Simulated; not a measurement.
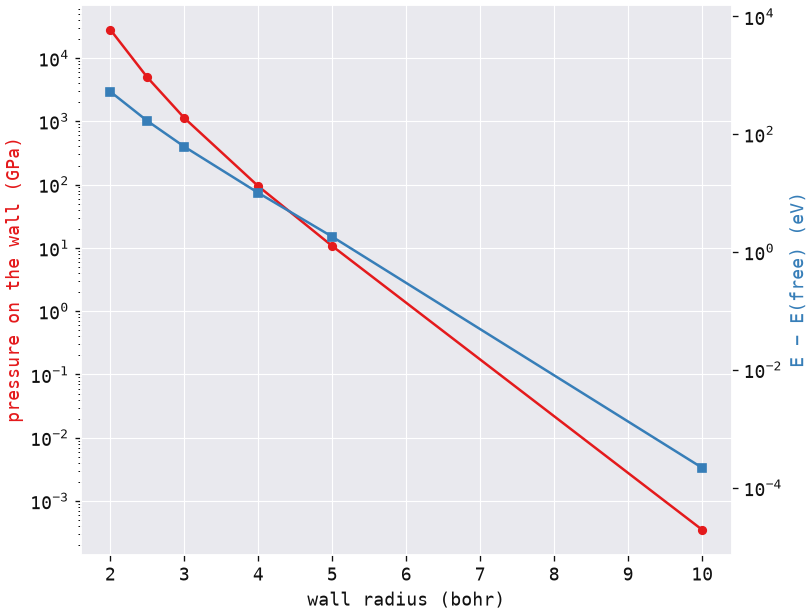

System: the astatine ion At⁺, configuration [Xe] 4f14 5d10 6s2 6p4 (high spin). It is put inside a hard spherical wall of varying radius. The calculation used the in-house radial solver at this level: scalar-relativistic Kohn-Sham, LDA (Slater exchange, Perdew-Wang correlation), spin-polarised, spherical densities, point nucleus. The plot shows the pressure on the wall (left axis) and the energy above the free species (right axis).

> How do pressure and energy grow as the wall closes in?

The pressure grows from 0.00035 GPa at 10 bohr through 94 GPa at 4 bohr to 28000 GPa at 2 bohr, and the energy above the free species from 0.000217 eV through 10.1 eV to 528.0 eV. The pressure is −dE/dV with V = 4πR³/3.

Time and hardware: 7 timed runs behind this took 0.38 to 0.44 s of wall time each (median 0.41 s), on one thread (processor not recorded).
